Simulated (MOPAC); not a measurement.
**Single-point calculation of NbH₂O₃F (charge +1)**

- system: NbH₂O₃F, charge +1, multiplicity 2
- method: PM7, unrestricted, dispersion built in (MOPAC 23.2.5)

The geometry was optimised with PM7.

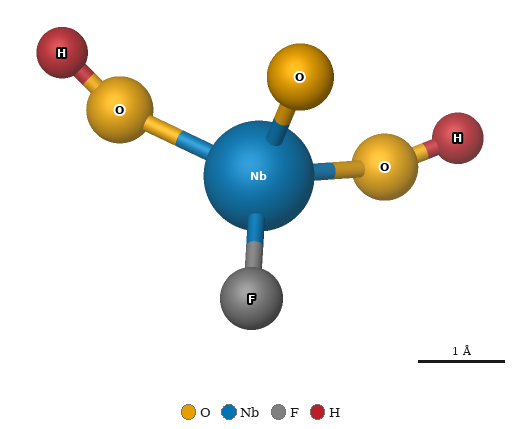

Figure 1. The input geometry (ball-and-stick view, seen at a tilt). Sticks mark near contacts.

## Input file (mol.mop)
```
PM7 DISP UHF DOUBLET CHARGE=1 1SCF AUX(PRECISION=6) T=10M THREADS=1
PM7 energy

O -1.391807 1 -0.948450 1 0.113195 1
Nb -0.192686 1 0.306639 1 0.110239 1
O 1.065228 1 -0.403548 1 1.336412 1
O 0.323317 1 0.298231 1 -1.712855 1
F -1.319513 1 1.632513 1 0.689654 1
H 1.336706 1 -1.069061 1 1.954907 1
H 0.230377 1 -0.020711 1 -2.600883 1
```

Run on 1 thread of Arm Neoverse N1, 54 GiB of memory available, shared host.

Launch command:
```bash
mopac mol.mop
```

## What the program printed
```
MOPAC v23.2.5
PM7 CALCULATION RESULTS

 *  PM7        - The PM7 Hamiltonian to be used
 *  DOUBLET    - SPIN STATE DEFINED AS A DOUBLET
 *  UHF        - UNRESTRICTED HARTREE-FOCK CALCULATION
 *
 *
 *
 *                 CHARGE ON SYSTEM = +1
 *
 *
 *
 *  1SCF       - DO 1 SCF AND THEN STOP
 *  THREADS=1  - MULTI-THREADING NOT USED
 *  AUX        - OUTPUT AUXILIARY INFORMATION
 *  DISP       - PRINT DISPERSION AND HYDROGEN BOND ENERGIES
PM7 DISP UHF DOUBLET CHARGE=1 1SCF AUX(PRECISION=6) T=10M THREADS=1
 PM7 energy

   ATOM   CHEMICAL          X               Y               Z
  NUMBER   SYMBOL      (ANGSTROMS)     (ANGSTROMS)     (ANGSTROMS)

     1       O         -1.39180700  *  -0.94845000  *   0.11319500  *
     2      Nb         -0.19268600  *   0.30663900  *   0.11023900  *
     3       O          1.06522800  *  -0.40354800  *   1.33641200  *
     4       O          0.32331700  *   0.29823100  *  -1.71285500  *
     5       F         -1.31951300  *   1.63251300  *   0.68965400  *
     6       H          1.33670600  *  -1.06906100  *   1.95490700  *
     7       H          0.23037700  *  -0.02071100  *  -2.60088300  *

          CARTESIAN COORDINATES

    NO.       ATOM           X           Y           Z

     1         O         -1.3918     -0.9485      0.1132
     2        Nb         -0.1927      0.3066      0.1102
     3         O          1.0652     -0.4035      1.3364
     4         O          0.3233      0.2982     -1.7129
     5         F         -1.3195      1.6325      0.6897
     6         H          1.3367     -1.0691      1.9549
     7         H          0.2304     -0.0207     -2.6009

           Empirical Formula: H2 O3 Nb F  =     7 atoms

      MOLECULAR POINT GROUP   :   Cs

 DOUBLET STATE CALCULATION

          UHF CALCULATION, NO. OF ALPHA ELECTRONS =   16
                           NO. OF BETA  ELECTRONS =   15

 -------------------------------------------------------------------------------
 PM7 DISP UHF DOUBLET CHARGE=1 1SCF AUX(PRECISION=6) T=10M THREADS=1
 PM7 energy

     1SCF WAS SPECIFIED, SO BFGS WAS NOT USED
     SCF FIELD WAS ACHIEVED

                              PM7 CALCULATION

          FINAL HEAT OF FORMATION =         -3.19249 KCAL/MOL =     -13.35736 KJ/MOL

          TOTAL ENERGY            =     -34757.24833 KCAL/MOL = ELECTRONIC ENERGY + CORE-CORE REPULSION
          ENERGY OF ATOMS         =      34754.38300 KCAL/MOL
                              SUM =         -2.86533 KCAL/MOL
          DISPERSION ENERGY       =         -0.32715 KCAL/MOL
                              SUM =         -3.19249 KCAL/MOL = FINAL HEAT OF FORMATION

          TOTAL ENERGY            =      -1507.21694 EV
          ELECTRONIC ENERGY       =      -3675.94073 EV
          CORE-CORE REPULSION     =       2168.72379 EV
          COSMO AREA              =        146.48 SQUARE ANGSTROMS
          COSMO VOLUME            =        159.55 CUBIC ANGSTROMS

          IONIZATION POTENTIAL    =         16.974747 EV
          ALPHA SOMO LUMO (EV)    =        -17.934 -5.651
          BETA  SOMO LUMO (EV)    =        -16.975-10.573
          NO. OF ALPHA ELECTRONS  =         16
          NO. OF BETA  ELECTRONS  =         15
          MOLECULAR WEIGHT        =        161.9188         POINT GROUP:  Cs

          MOLECULAR DIMENSIONS (Angstroms)

            Atom       Atom       Distance
            H     7    H     6     4.80398
            F     5    H     6     3.19208
            O     1    O     3     2.12349

          SCF CALCULATIONS        =          1

          WALL-CLOCK TIME         =      0.023 SECONDS
          COMPUTATION TIME        =      0.025 SECONDS

   ATOM   CHEMICAL          X               Y               Z
  NUMBER   SYMBOL      (ANGSTROMS)     (ANGSTROMS)     (ANGSTROMS)

     1       O         -1.39180700  *  -0.94845000  *   0.11319500  *
     2      Nb         -0.19268600  *   0.30663900  *   0.11023900  *
     3       O          1.06522800  *  -0.40354800  *   1.33641200  *
     4       O          0.32331700  *   0.29823100  *  -1.71285500  *
     5       F         -1.31951300  *   1.63251300  *   0.68965400  *
     6       H          1.33670600  *  -1.06906100  *   1.95490700  *
     7       H          0.23037700  *  -0.02071100  *  -2.60088300  *

                             CARTESIAN COORDINATES

   1    O       -1.391807000    -0.948450000     0.113195000
   2   Nb       -0.192686000     0.306639000     0.110239000
   3    O        1.065228000    -0.403548000     1.336412000
   4    O        0.323317000     0.298231000    -1.712855000
   5    F       -1.319513000     1.632513000     0.689654000
   6    H        1.336706000    -1.069061000     1.954907000
   7    H        0.230377000    -0.020711000    -2.600883000

           Empirical Formula: H2 O3 Nb F  =     7 atoms

      MOLECULAR POINT GROUP   :   Cs

          ALPHA EIGENVALUES
 -44.26379 -37.68596 -35.13717 -34.52501 -24.95152 -23.85537 -22.16150 -21.98515
 -21.15970 -19.83397 -19.82139 -19.32884 -18.71068 -18.54229 -18.13172 -17.93356
  -5.65115  -5.44364  -4.55194  -4.44440  -4.00928  -3.76644   0.31410   1.20268
   4.66253   4.77115   4.78253

           BETA EIGENVALUES
 -44.29629 -34.75000 -34.23322 -32.77911 -24.73353 -23.39358 -21.82918 -21.00225
 -20.96724 -19.16829 -18.80154 -18.54895 -17.79306 -17.76557 -16.97475 -10.57335
  -5.42165  -4.93388  -4.54988  -4.30666  -3.98643  -3.41865   0.40260   1.31077
   4.20827   4.37275   4.42588

              NET ATOMIC CHARGES AND DIPOLE CONTRIBUTIONS

  ATOM NO.   TYPE          CHARGE      No. of ELECS.   s-Pop       p-Pop       d-Pop
    1          O           0.070934        5.9291     1.87126     4.05781
    2         Nb           1.372034        3.6280     0.71800     0.00968     2.90029
    3          O          -0.506406        6.5064     1.71871     4.78770
    4          O          -0.500068        6.5001     1.71902     4.78105
    5          F          -0.290226        7.2902     1.94839     5.34184
    6          H           0.426968        0.5730     0.57303
    7          H           0.426764        0.5732     0.57324
 DIPOLE           X         Y         Z       TOTAL
 POINT-CHG.     1.171    -3.780    -1.203     4.136
 HYBRID         0.214    -0.059    -0.066     0.232
 SUM            1.385    -3.839    -1.269     4.274

          ATOMIC ORBITAL ELECTRON POPULATIONS

     Atom    s        px        py        pz      x^2-y^2     xz        z^2       yz        xy
    1  O   1.87126   1.50383   1.48894   1.06503
    2 Nb   0.71800   0.00345   0.00384   0.00239   0.64008   0.53564   0.54268   0.62426   0.55762
    3  O   1.71871   1.62124   1.53243   1.63403
    4  O   1.71902   1.69926   1.66409   1.41769
    5  F   1.94839   1.76128   1.73184   1.84873
    6  H   0.57303
    7  H   0.57324

                    (SZ)    =    0.500000
                    (S**2)  =    0.796855

          ATOMIC ORBITAL SPIN POPULATIONS

    Atom   Total    s     px     py     pz   x^2-y^2  xz     z^2    yz     xy
         Atomic
    1  O  0.8452  0.021  0.079  0.075  0.670
    2 Nb -0.2878 -0.025 -0.000 -0.000 -0.000 -0.066 -0.043 -0.023 -0.095 -0.034
    3  O  0.2301  0.017  0.110  0.094  0.009
    4  O  0.2434  0.018  0.105  0.108  0.012
    5  F -0.0133 -0.001 -0.009 -0.002 -0.002
    6  H -0.0087 -0.009
    7  H -0.0089 -0.009

 *                    *
 * JOB ENDED NORMALLY *
 *                    *

 TOTAL JOB TIME:             0.03 SECONDS

 == MOPAC DONE ==
```

## Summary

| quantity | value |
| --- | --- |
| outcome | converged |
| total energy | −55.389201 hartree |
| dispersion energy | −0.000521 hartree |
| heat of formation | −3.19 kcal/mol |
| basis functions | 27 |
| ⟨S²⟩ | 0.797 |
| peak memory | 0.088 GiB |

## Remarks

MOPAC's energies along a path are heats of formation.
